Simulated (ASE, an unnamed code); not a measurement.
# Twisted 2H-WTe2 bilayer, 38.21° (42 atoms): geometry optimisation

Aim: bring twisted 2H-WTe2 bilayer, 38.21° (42 atoms) to a nearby minimum of the energy and see what moves.

Main program and level: unnamed code; Kohn-Sham DFT, PBE+D4, PAW (set soft_2), plane waves.

## (1) Set-up

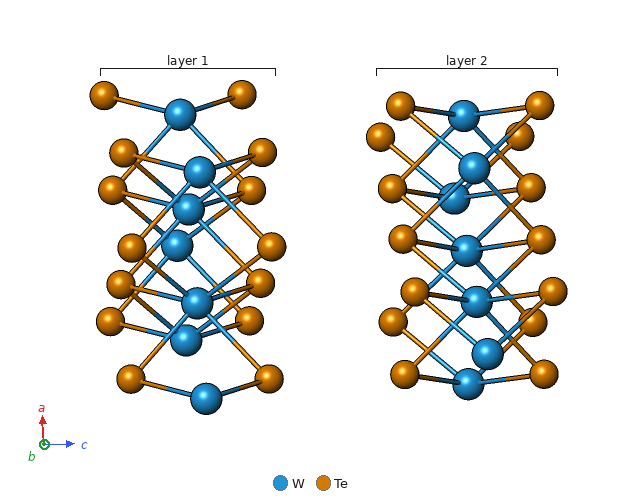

The cell as given, from the side, with the c axis across the page (tungsten blue, tellurium orange).

The cell holds 42 atoms: 14 W and 28 Te. Its edges and angles: a = 9.313 Å, b = 9.313 Å, c = 24.910 Å, α = 90.0°, β = 90.0°, γ = 120.0°. It derives from Te2W (2H-WTe2). 2H-WTe2 (a = 3.52 Å) under 2H-WTe2 (a = 3.52 Å), bilayer, commensurate cell of 7 unit cells a layer, twist 38.21 deg; facing planes 3.67 Å apart; 14 Å of vacuum; layers as built, displaced by a Gaussian of 0.01 Å. Regions: layer 1, 21 atoms (7 W and 14 Te); layer 2, 21 atoms (7 W and 14 Te). Vacuum lies along c.

What the set-up can't give: No spin–orbit coupling is included, so levels derived from the heavy atoms are approximate.

## (2) Relaxation

The atoms are relaxed in the fixed cell, aiming at the force tolerance of the input.

input.yaml

```yaml
crystal:
  lattice:
    - [9.313, 0.0, 0.0]
    - [-4.6565, 8.06529, 0.0]
    - [0.0, 0.0, 24.91]
  atoms:
    - { symbol: W, position: [0.19005, 0.23616, 0.35358] }
    - { symbol: Te, position: [0.23776, 0.04771, 0.42671] }
    - { symbol: Te, position: [0.23744, 0.0456, 0.28133] }
    - { symbol: W, position: [0.33391, 0.66781, 0.35335] }
    - { symbol: Te, position: [0.38302, 0.47679, 0.42671] }
    - { symbol: Te, position: [0.38102, 0.47673, 0.28054] }
    - { symbol: W, position: [0.47645, 0.09599, 0.35353] }
    - { symbol: Te, position: [0.52452, 0.90485, 0.42665] }
    - { symbol: Te, position: [0.52299, 0.90526, 0.28032] }
    - { symbol: W, position: [0.6176, 0.52194, 0.35383] }
    - { symbol: Te, position: [0.66339, 0.33077, 0.4266] }
    - { symbol: Te, position: [0.66639, 0.33354, 0.28119] }
    - { symbol: W, position: [0.76167, 0.9528, 0.35364] }
    - { symbol: Te, position: [0.81011, 0.76448, 0.42627] }
    - { symbol: Te, position: [0.8107, 0.76289, 0.28116] }
    - { symbol: W, position: [0.90382, 0.37901, 0.35438] }
    - { symbol: Te, position: [0.95343, 0.19169, 0.42599] }
    - { symbol: Te, position: [0.9527, 0.19208, 0.28159] }
    - { symbol: W, position: [0.04473, 0.80734, 0.35347] }
    - { symbol: Te, position: [0.0935, 0.61812, 0.42626] }
    - { symbol: Te, position: [0.09523, 0.61984, 0.28156] }
    - { symbol: W, position: [0.619, 0.09259, 0.64611] }
    - { symbol: Te, position: [0.66767, 0.33516, 0.71938] }
    - { symbol: Te, position: [0.66686, 0.33403, 0.57414] }
    - { symbol: W, position: [0.47459, 0.38148, 0.64731] }
    - { symbol: Te, position: [0.52363, 0.61952, 0.71819] }
    - { symbol: Te, position: [0.52799, 0.62159, 0.5736] }
    - { symbol: W, position: [0.18939, 0.95174, 0.64585] }
    - { symbol: Te, position: [0.23774, 0.18947, 0.71897] }
    - { symbol: Te, position: [0.24123, 0.19061, 0.57269] }
    - { symbol: W, position: [0.33376, 0.66374, 0.64618] }
    - { symbol: Te, position: [0.38064, 0.90533, 0.7189] }
    - { symbol: Te, position: [0.38161, 0.90631, 0.57442] }
    - { symbol: W, position: [0.04886, 0.23686, 0.64674] }
    - { symbol: Te, position: [0.09426, 0.47405, 0.71894] }
    - { symbol: Te, position: [0.09589, 0.47688, 0.57311] }
    - { symbol: W, position: [0.76037, 0.80689, 0.64598] }
    - { symbol: Te, position: [0.80945, 0.04953, 0.71912] }
    - { symbol: Te, position: [0.80886, 0.04705, 0.5735] }
    - { symbol: W, position: [0.90513, 0.52549, 0.64662] }
    - { symbol: Te, position: [0.95205, 0.76232, 0.71899] }
    - { symbol: Te, position: [0.95246, 0.76283, 0.57338] }
kpoints:
  mp_grid: { grid: [2, 2, 1] }
hamiltonian:
  xc: pbe
  dispersion: d4
scf:
  occupations: { method: gaussian, width: 0.05 }
output:
  forces: true
relax:
  f_tol: 0.05
  max_steps: 42
```

Started as:

```bash
$ dft run input.yaml --threads 8 --pin off --max-ram 15872MiB --backend cpu --events-out ev --progress --plain --runs-dir out
```

Numbers of over 12 decimals in the logs are rounded to 6 here.

The log of the run:

```text
Engine: dft, aarch64-unknown-linux-gnu
Pseudopotentials: kind: paw
Pseudopotential: W, paw, valence charge 14, recommended cutoff 420 eV (normal), W.paw
Pseudopotential: Te, paw, valence charge 16, recommended cutoff 420 eV (normal), Te.paw
[... 5 lines on functional and potentials left out ...]
Crystal: 42 atoms, lattice volume = 1871.041 Å³
Basis set: ecut = 420 eV, 36599 PW (Γ), exchange–correlation on 128×128×360 points (8 copies of the dense FFT grid, shifted against one another)
Bands: 387, of which v1, the nominal top of the filled ones, is band 322 counted from 1 (321 counted from 0)
Symmetry: 1 space group operations
Space group: P1 (ITA 1), of the structure as read, at distance tolerance 1.2e-4 Å
k-points: 4
[... 5 lines on functional and potentials left out ...]
Initial density: superposition of atomic densities (neutral atoms: chi_scale 0, normalization atom), corrected by the library's trained network
Initial wavefunctions: pseudopotential atomic-orbital guess
Functional: x = pbe(κ = 0.804, μ = 0.219515), c = pbe(β = 0.066725)
SCF iter   1: F=—  HF=-340849.052560 eV  |F-HF|=—  |Δ(HF+E_count)|=         —  Δρ=3.32e-3  dr2=5.17e-1  ethr=1.77e-3  ⟨swp⟩=7.8  Hψ=6321  notcnv=0  defer=6
preconditioner: auto → Resta (q_TF=auto, 2.284 Å⁻¹)  ε∞=4.3  [insulator: Δε(μ)=1.405 eV  Ē_g=7.449 eV  σ=0.050 eV  W_gap=1.00  n_scr=372 (ndim 8)  ℏωp=13.6 eV  f_vac=0.426  D(μ)=0.00/eV (n_scr^D=0)  ε∞_Penn≈4.3  vacuum switching on, ρ_ref=4.0e-3 e/Å³]
SCF iter   2: F=—  HF=-340849.077596 eV  |F-HF|=—  |Δ(HF+E_count)|=   2.50e-2  Δρ=1.95e-3  dr2=1.81e-1  ethr=8.03e-5  ⟨swp⟩=2.0  Hψ=2324  notcnv=0  defer=218
SCF iter   3: F=—  HF=-340849.081129 eV  |F-HF|=—  |Δ(HF+E_count)|=   3.53e-3  Δρ=1.30e-3  dr2=2.18e-2  ethr=2.82e-5  ⟨swp⟩=2.0  Hψ=1696  notcnv=0  defer=218
SCF iter   4: F=—  HF=-340849.099253 eV  |F-HF|=—  |Δ(HF+E_count)|=   1.81e-2  Δρ=4.95e-4  dr2=1.50e-2  ethr=3.39e-6  ⟨swp⟩=2.0  Hψ=1992  notcnv=0  defer=218
SCF iter   5: F=—  HF=-340849.098513 eV  |F-HF|=—  |Δ(HF+E_count)|=   7.39e-4  Δρ=1.17e-4  dr2=5.90e-4  ethr=2.32e-6  ⟨swp⟩=2.0  Hψ=1665  notcnv=0  defer=218
SCF iter   6: F=—  HF=-340849.098705 eV  |F-HF|=—  |Δ(HF+E_count)|=   1.92e-4  Δρ=5.14e-5  dr2=1.59e-4  ethr=9.16e-8  ⟨swp⟩=3.0  Hψ=1963  notcnv=0  defer=218
SCF iter   7: F=—  HF=-340849.098733 eV  |F-HF|=—  |Δ(HF+E_count)|=   2.78e-5  Δρ=3.31e-5  dr2=7.84e-5  ethr=2.48e-8  ⟨swp⟩=2.0  Hψ=1722  notcnv=0  defer=218
SCF iter   8: F=-340849.098720 eV  HF=-340849.098728 eV  |F-HF|=7.98e-6  |Δ(HF+E_count)|=   5.28e-6  Δρ=1.75e-5  dr2=1.51e-5  ethr=9.70e-9  ⟨swp⟩=4.0  Hψ=3600  notcnv=0
SCF 1 converged in 8 iterations: F = -340849.098720 eV  dr2 = 1.51e-5
  greatest PAW one-centre occupation: 0.999 electrons in one spin orbital (limit 2), on the W atom at site 33 (counted from 0), in its partial waves of l = 0
relax step   1: F+E_penalty+E_count = -340849.09871989 eV  Δ(F+E_penalty+E_count) = +0.000e0 eV  max|allowed force component| = 6.096e-1 eV/Å  Δτ_max = 0.0000 Å  (8 SCF iters, dr2 threshold 6.25e-5 eV, accepted)
[...]
relax step   2: F+E_penalty+E_count = -340848.38906690 eV  Δ(F+E_penalty+E_count) = +7.097e-1 eV  max|allowed force component| = 1.398e0 eV/Å  Δτ_max = 0.1851 Å  (9 SCF iters, dr2 threshold 2.32e-5 eV, rejected (line search))
[...]
relax step   3: F+E_penalty+E_count = -340849.22744077 eV  Δ(F+E_penalty+E_count) = -1.287e-1 eV  max|allowed force component| = 1.777e-2 eV/Å  Δτ_max = 0.0508 Å  (12 SCF iters, accepted)
dispersion: the relaxed geometry stands within reach of a switch of an atom's C6, across which e_disp changes (each atom's share, over what another start of this relaxation can change, counted as every distance, on this fixed cell: site 0 (W), [...]
SCF converged after 12 iterations
Free energy (F): -340849.227441 eV
Harris-Foulkes:  -340849.227441 eV  (|F-HF|=4.85e-8)
Internal energy: -340849.227441 eV  (E = F + TS)
E sigma→0 (E₀):  -340849.227441 eV
Fermi energy:    5.703007 eV
--- Per-component energies (eV) ---
  E_band       = -13352.257853
  E_kinetic    = 11387.482685
  E_local      = -471037.374116  (includes V_loc(G=0)·N_el)
  E_nonlocal   = -8656.030057
  E_hartree    = 236819.026503
  E_xc         = -7222.935003
  E_vxc        = -6268.115562  (∫ρ·V_xc dr)
  E_paw        = -250438.635401  (= ΣΔE_a)
  E_vpaw       = -12416.284847  (= ΣTr[D̂ρ^β])
  E_aug_tail   = -0.005504  (compensation charges beyond the density's cutoff)
  E_ewald      = 148320.072966
  E_disp       = -20.829513  (pairwise vdW)
  E_smearing   = -0.000000  (= −TS)
  E_closure    = 0.000000  (closes the sum)
  Σ components = -340849.227441   (vs F -340849.227441, Δ=0.00e0)
--- Forces (eV/Å), atoms counted from 1 ---
  atom   1  W      0.01124283    -0.00417474     0.00236606
  atom   2  Te     0.00114904     0.00157244     0.00638295
  atom   3  Te    -0.00128745     0.00251656    -0.00773802
  atom   4  W      0.00501868    -0.00075437     0.00260986
  atom   5  Te    -0.00382183    -0.00237995     0.00356882
  atom   6  Te     0.00562787     0.00209849     0.00073227
  atom   7  W     -0.00404385     0.00530409     0.00221944
  atom   8  Te    -0.00526584     0.00663660    -0.00428144
  atom   9  Te    -0.00226168    -0.00061851     0.00459177
  atom  10  W     -0.00556854     0.01289345     0.00239845
  atom  11  Te     0.00103299     0.00149501    -0.00438128
  atom  12  Te     0.00500731     0.00033259    -0.00977010
  atom  13  W     -0.00732802     0.00461059     0.00071553
  atom  14  Te     0.00790020    -0.00880990     0.00494681
[...]
atom  41  Te     0.00191867     0.00592129    -0.00122199
  atom  42  Te    -0.00487912     0.00251983    -0.01361451
  max |Σ_I F_I| component: 8.20e-5 eV/Å
--- Relaxed structure (3 steps of the walk, 2 accepted, 0 SCFs on fresh bases) ---
  F+E_penalty+E_count = -340849.22744077 eV   max|allowed force component| = 1.777e-2 eV/Å
  atoms:
    - { symbol: W, position: [0.189965, 0.236817, 0.354536] }
    - { symbol: Te, position: [0.237252, 0.045781, 0.427721] }
    - { symbol: Te, position: [0.237519, 0.046759, 0.281491] }
    - { symbol: W, position: [0.333084, 0.666706, 0.354929] }
[...]
- { symbol: Te, position: [0.954381, 0.762358, 0.572324] }
```

Wall time 1.9 min (8 threads of Arm Neoverse V1, shared host); peak memory 11 GiB; 15 min of CPU time.

Notices of the run: relaxed geometry near dispersion switch.

Relaxation path:

| step | energy less that of the first step (eV) | largest force component (eV/Å) |
| --- | --- | --- |
| 1 | 0.0000 | 0.6096 |
| 2 | 0.7097 | 1.3978 |
| 3 | -0.1287 | 0.0178 |

Relaxation step 2 was tried and not accepted.

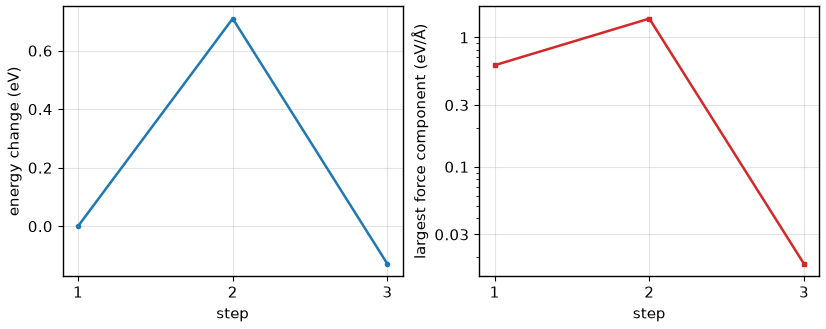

Energy and largest force along the relaxation.

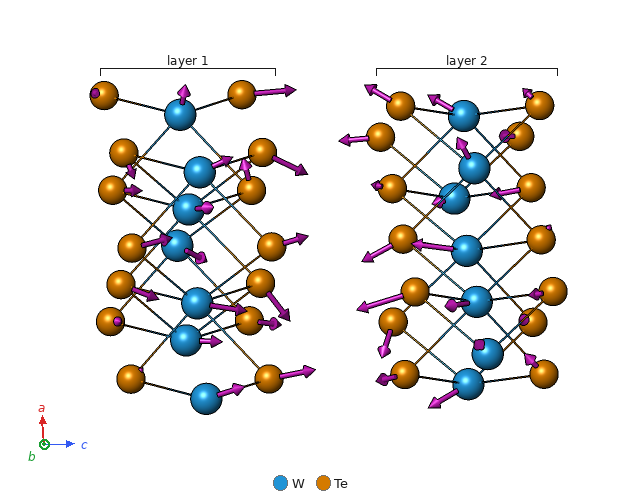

Displacements in the relaxation, exaggerated; the longest in the cell stands for 0.05 Å.

The atoms that moved most (Å):

| atom | dx | dy | dz | length |
| --- | --- | --- | --- | --- |
| Te33 | -0.012 | -0.009 | -0.049 | 0.051 |
| W25 | 0.006 | 0.001 | -0.044 | 0.045 |
| Te17 | 0.004 | 0.000 | 0.044 | 0.044 |
| Te14 | -0.011 | -0.017 | 0.037 | 0.042 |
| W4 | -0.003 | -0.009 | 0.039 | 0.040 |
| Te20 | -0.002 | 0.019 | 0.035 | 0.040 |
| Te30 | -0.037 | 0.009 | -0.011 | 0.039 |
| Te5 | -0.023 | -0.020 | 0.024 | 0.039 |

The relaxation changed the energy by -3.06 meV/atom, and atoms moved by 0.03 Å r.m.s., 0.051 Å at most.

## (3) Structure statistics after relaxation

Normalised to the volume that the atoms fill. Pair distribution functions g(r), in bins of 0.2 Å:

| r (Å) | total | Te-Te | Te-W | W-W |
| --- | --- | --- | --- | --- |
| 2.70 | 4.94 | 0.00 | 11.10 | 0.00 |
| 2.90 | 0.00 | 0.00 | 0.00 | 0.00 |
| 3.10 | 0.00 | 0.00 | 0.00 | 0.00 |
| 3.30 | 0.00 | 0.00 | 0.00 | 0.00 |
| 3.50 | 4.50 | 6.79 | 0.00 | 13.30 |
| 3.70 | 0.43 | 0.97 | 0.00 | 0.00 |
| 3.90 | 0.18 | 0.40 | 0.00 | 0.00 |
| 4.10 | 0.00 | 0.00 | 0.00 | 0.00 |
| 4.30 | 0.14 | 0.32 | 0.00 | 0.00 |
| 4.50 | 1.99 | 0.29 | 4.17 | 0.00 |
| 4.70 | 0.00 | 0.00 | 0.00 | 0.00 |
| 4.90 | 0.00 | 0.00 | 0.00 | 0.00 |
| 5.10 | 1.64 | 3.67 | 0.00 | 0.00 |
| 5.30 | 0.09 | 0.20 | 0.00 | 0.00 |
| 5.50 | 0.09 | 0.00 | 0.20 | 0.00 |
| 5.70 | 2.44 | 0.00 | 5.48 | 0.00 |
| 5.90 | 0.25 | 0.39 | 0.17 | 0.00 |
| 6.10 | 1.67 | 2.33 | 0.32 | 4.44 |
| 6.30 | 0.20 | 0.00 | 0.44 | 0.00 |
| 6.50 | 0.06 | 0.14 | 0.00 | 0.00 |
| 6.70 | 0.12 | 0.00 | 0.26 | 0.00 |
| 6.90 | 0.28 | 0.25 | 0.38 | 0.00 |
| 7.10 | 2.05 | 3.54 | 0.23 | 3.33 |
| 7.30 | 0.17 | 0.25 | 0.00 | 0.51 |
| 7.50 | 1.50 | 0.27 | 3.11 | 0.00 |
| 7.70 | 0.45 | 0.31 | 0.50 | 0.80 |
| 7.90 | 0.68 | 1.52 | 0.00 | 0.00 |

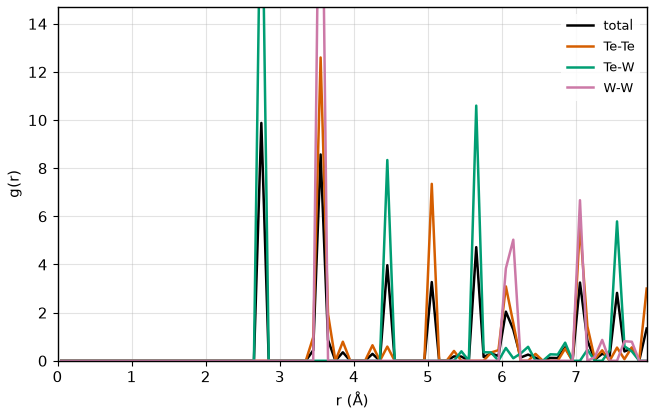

Pair distribution functions, with peaks cut at 14.

Bonds by pair of elements; cutoffs follow the first minimum of g(r), held within bounds set by covalent radii, and pairs that aren't listed don't count as bonded:

| pair A-B | cutoff (Å) | bonds | mean length (Å) | spread (Å) | shortest (Å) | B about A | A about B |
| --- | --- | --- | --- | --- | --- | --- | --- |
| Te-W | 3.12 | 84 | 2.73 | 0.003 | 2.72 | 3 | 6 |

How many atoms have how many bonded neighbours:

| element | mean | 3 | 6 |
| --- | --- | --- | --- |
| Te | 3 | 28 | 0 |
| W | 6 | 0 | 14 |

Bond angles, per cent of each kind in bins of 5°:

| angle (°) | Te-W-Te | W-Te-W |
| --- | --- | --- |
| 75–80 | 4.3 | 13.1 |
| 80–85 | 55.7 | 86.9 |
| 85–90 | 0.0 | 0.0 |
| 90–95 | 0.0 | 0.0 |
| 95–100 | 0.0 | 0.0 |
| 100–105 | 0.0 | 0.0 |
| 105–110 | 0.0 | 0.0 |
| 110–115 | 0.0 | 0.0 |
| 115–120 | 0.0 | 0.0 |
| 120–125 | 0.0 | 0.0 |
| 125–130 | 0.0 | 0.0 |
| 130–135 | 0.0 | 0.0 |
| 135–140 | 40.0 | 0.0 |

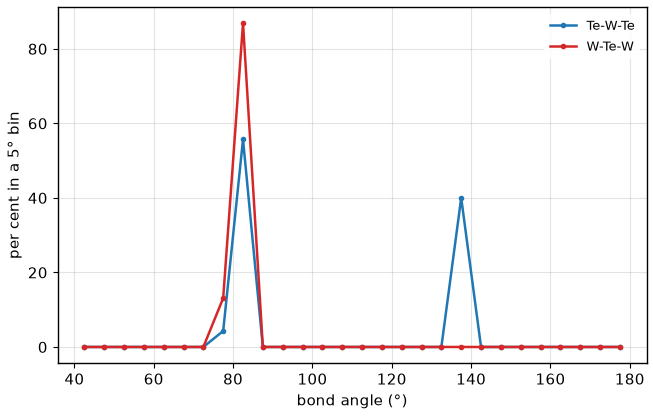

Distributions of the most common bond angles.

Bond angles (no mean is given where the spread exceeds 20°):

| angle | count | mean (°) | spread (°) |
| --- | --- | --- | --- |
| Te-W-Te | 210 | - | - |
| W-Te-W | 84 | 80.4 | 0.4 |

By these cutoffs all Te atoms have 3 and all W atoms have 6 bonded neighbours.

(Continued in part 2 of 2.)

[Logs are printed without paths, hosts, clocks, repeated set-up lines and the standing remarks that a program may print on its own settings, such as how far it seeks lower states.]

[Hosts, paths, dates, database ids (printed as entryN), source tags and the programs' standing remarks are cut or masked in the printed files.]
